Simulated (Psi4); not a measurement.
# CH2FI (fluoroiodomethane): B3LYP/def2-SVP (core potential)

What is the vertical ionisation energy of CH2FI (fluoroiodomethane) at B3LYP/def2-SVP (core potential)? 

The results are computed with Psi4 1.11.

## 1. The structure to begin with

The species is CH2FI (5 atoms), meant as a singlet with charge 0. SMILES: `FCI`. Geometry: relaxed at PBE0-D4/def2-TZVP.

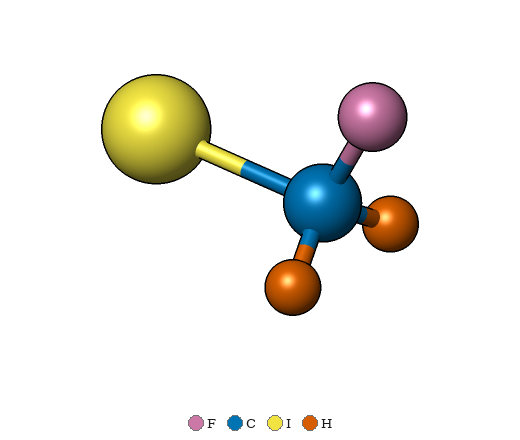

The structure, seen from a chosen angle (fluorine pink, carbon blue, iodine yellow, hydrogen orange).

## 2. The energy at B3LYP/def2-SVP (core potential)

calc.dat reads:

```
memory 1600 MB

molecule {
  0 1
  F      1.196300     0.710900    -0.175500
  C      0.160600    -0.114100     0.103400
  I     -1.632300     0.547900    -0.864200
  H      0.368100    -1.112000    -0.277200
  H     -0.042700    -0.106200     1.172200
  units angstrom
  symmetry c1
  no_reorient
  no_com
}

set basis def2-SVP
set reference rks
set puream true
set e_convergence 1e-09
set d_convergence 1e-08
set scf_type pk
set dft_radial_points 99
set dft_spherical_points 590

result, w = energy('b3lyp', return_wfn=True)
oeprop(w, 'WIBERG_LOWDIN_INDICES', 'DIPOLE', 'MAYER_INDICES')
```

Command:

```bash
$ psi4 -i calc.dat -o calc.out -n 1
```

calc.out, cut to the lines that bear on the results:

```text
[...]
    !!!  WARNING: ECP capability is in beta. Please check occupations closely.  !!!
[...]
  Running in c1 symmetry.
[...]
  Nuclear repulsion =  119.814502107405204
[...]
  Multiplicity = 1
[...]
  Nalpha       = 21
  Nbeta        = 21
[...]
    Number of basis functions: 64
[...]
   @RKS iter   1:  -436.66730278736310   -2.85247e+00   7.91818e-03 ADIIS/DIIS
[...]
   @RKS iter  10:  -436.81979974073761   -3.51861e-11   9.17717e-09 DIIS
[...]
    Orbital Energies [Eh]
    ---------------------
    Doubly Occupied:
       1A    -24.698834     2A    -10.314392     3A     -6.844364
       4A     -4.871626     5A     -4.856751     6A     -4.856127
       7A     -1.919638     8A     -1.914975     9A     -1.914456
      10A     -1.901787    11A     -1.901781    12A     -1.209738
      13A     -0.753233    14A     -0.654644    15A     -0.526415
      16A     -0.526408    17A     -0.473704    18A     -0.378424
      19A     -0.338346    20A     -0.270707    21A     -0.264350
[...]
  @RKS Final Energy:  -436.81979974073761
   => Energetics <=
    Nuclear Repulsion Energy =            119.8145021074052039
    One-Electron Energy =                -948.1154814426822668
    Two-Electron Energy =                 423.0147523919333707
    DFT Exchange-Correlation Energy =     -31.5335727973939690
    Empirical Dispersion Energy =           0.0000000000000000
    VV10 Nonlocal Energy =                  0.0000000000000000
    Total Energy =                       -436.8197997407376079
[...]
 Multipole Moments:
 ------------------------------------------------------------------------------------
     Multipole            Electronic (a.u.)      Nuclear  (a.u.)        Total (a.u.)
 ------------------------------------------------------------------------------------
 L = 1.  Multiply by 2.5417464519 to convert [e a0] to [Debye]
 Dipole X            :         54.3274208          -54.3330276           -0.0056068
 Dipole Y            :        -34.9011336           34.3794095           -0.5217242
 Dipole Z            :         41.3091079          -40.9486644            0.3604435
 Magnitude           :                                                    0.6341507
[...]
```

Wall time 7.5 s (1 thread of Intel Xeon Platinum 8488C (Sapphire Rapids), shared host); peak memory 0.7 GiB.

## 3. The doublet cation: energy and forces at UB3LYP/def2-SVP (core potential)

ch2fi.xyz reads:

```xyz
5
CH2FI
F      1.196300     0.710900    -0.175500
C      0.160600    -0.114100     0.103400
I     -1.632300     0.547900    -0.864200
H      0.368100    -1.112000    -0.277200
H     -0.042700    -0.106200     1.172200
```

run.py reads:

```python
import psi4

psi4.set_memory(1600000000)
psi4.set_num_threads(1)
psi4.set_output_file('psi4.out', False)

with open('ch2fi.xyz') as f:
    atoms = ''.join(f.readlines()[2:])
molecule = psi4.geometry('1 2\n' + atoms + 'symmetry c1\nno_reorient\nno_com')

psi4.set_options({
    'basis': 'def2-SVP',
    'reference': 'uks',
    'puream': True,
    'e_convergence': 1e-09,
    'd_convergence': 1e-08,
    'scf_type': 'pk',
    'dft_radial_points': 99,
    'dft_spherical_points': 590,
    'maxiter': 100,
})

energy_value, wavefunction = psi4.gradient("b3lyp", return_wfn=True)
print('gradient / Eh bohr^-1')
print(energy_value.np.round(6))
print(f'energy = {wavefunction.energy():.10f} Eh')
for k, v in sorted(psi4.core.scalar_variables().items()):
    print(f'{k:45s} {v:18.10f}')
```

Command:

```bash
$ python run.py
```

psi4.out, cut to the lines that bear on the results:

```text
[...]
    !!!  WARNING: ECP capability is in beta. Please check occupations closely.  !!!
[...]
  Running in c1 symmetry.
[...]
  Nuclear repulsion =  119.814502107405204
[...]
  Multiplicity = 2
[...]
  Nalpha       = 21
  Nbeta        = 20
[...]
    Number of basis functions: 64
[...]
   @UKS iter   1:  -436.39355606886704   -2.57872e+00   5.30301e-03 DIIS/ADIIS
[...]
   @UKS iter  18:  -436.45191661028161   -1.13687e-12   5.27357e-09 DIIS
[...]
   @S^2 Observed:                7.520026938E-01
[...]
  @UKS Final Energy:  -436.45191661028161
   => Energetics <=
    Nuclear Repulsion Energy =            119.8145021074052039
    One-Electron Energy =                -936.6468640090456574
    Two-Electron Energy =                 411.6566925132541996
    DFT Exchange-Correlation Energy =     -31.2762472218954244
    Empirical Dispersion Energy =           0.0000000000000000
    VV10 Nonlocal Energy =                  0.0000000000000000
    Total Energy =                       -436.4519166102816143
[...]
 Multipole Moments:
 ------------------------------------------------------------------------------------
     Multipole            Electronic (a.u.)      Nuclear  (a.u.)        Total (a.u.)
 ------------------------------------------------------------------------------------
 L = 1.  Multiply by 2.5417464519 to convert [e a0] to [Debye]
 Dipole X            :         52.0664238          -54.3330276           -2.2666038
 Dipole Y            :        -34.1344479           34.3794095            0.2449616
 Dipole Z            :         40.0959297          -40.9486644           -0.8527347
 Magnitude           :                                                    2.4340615
[...]
  -Total Gradient:
     Atom            X                  Y                   Z
    ------   -----------------  -----------------  -----------------
       1        0.019138172608     0.011971540580    -0.002877489342
       2       -0.043698317089    -0.022889731224     0.003488768111
       3        0.012839574966    -0.003373832790     0.005980000459
       4        0.003530761314     0.012868648903     0.004937297310
       5        0.008205060313     0.001438640111    -0.011534847234
[...]
```

Standard output:

```text
gradient / Eh bohr^-1
[[ 0.019138  0.011972 -0.002877]
 [-0.043698 -0.02289   0.003489]
 [ 0.01284  -0.003374  0.00598 ]
 [ 0.003531  0.012869  0.004937]
 [ 0.008205  0.001439 -0.011535]]
energy = -436.4519166103 Eh
CURRENT ENERGY                                   -436.4519166103
CURRENT REFERENCE ENERGY                         -436.4519166103
DD SOLVATION ENERGY                                 0.0000000000
DFT FUNCTIONAL TOTAL ENERGY                      -436.4519166103
DFT TOTAL ENERGY                                 -436.4519166103
DFT VV10 ENERGY                                     0.0000000000
DFT XC ENERGY                                     -31.2762472219
GRID ELECTRONS ALPHA                               21.0000000682
GRID ELECTRONS BETA                                20.0000000577
GRID ELECTRONS TOTAL                               41.0000001259
NUCLEAR REPULSION ENERGY                          119.8145021074
ONE-ELECTRON ENERGY                              -936.6468640090
PCM POLARIZATION ENERGY                             0.0000000000
PE ENERGY                                           0.0000000000
SCF ITERATION ENERGY                             -436.4519166103
SCF ITERATIONS                                     18.0000000000
SCF TOTAL ENERGY                                 -436.4519166103
TWO-ELECTRON ENERGY                               411.6566925133
XC GRID RADIAL POINTS                              99.0000000000
XC GRID SPHERICAL POINTS                          590.0000000000
XC GRID TOTAL POINTS                           274109.0000000000
```

Wall time 20 s (1 thread of Intel Xeon Platinum 8488C (Sapphire Rapids), shared host); peak memory 0.7 GiB.

## 4. Summary of results

Level: B3LYP/def2-SVP (core potential).

| quantity | value |
| --- | --- |
| singlet CH2FI: total energy | -436.81980 Eh |
| singlet CH2FI: dipole moment | 1.61 D |
| singlet CH2FI: HOMO energy | -7.19 eV |
| singlet CH2FI: LUMO energy | -1.09 eV |
| singlet CH2FI: HOMO–LUMO gap | 6.10 eV |
| doublet cation: total energy | -436.45192 Eh |
| doublet cation: HOMO energy (highest over α and β) | -14.61 eV |
| doublet cation: LUMO energy (lowest over α and β) | -12.80 eV |
| doublet cation: ⟨S²⟩ | 0.752 |
| doublet cation: largest force on an atom | 2.543 eV/Å |
| vertical ionisation energy (to the doublet cation) | 10.011 eV |

What this shows: Removing an electron at fixed nuclei costs 10.01 eV (966 kJ/mol). The negative HOMO energy of the first species, 7.19 eV, lies 2.82 eV below that difference.
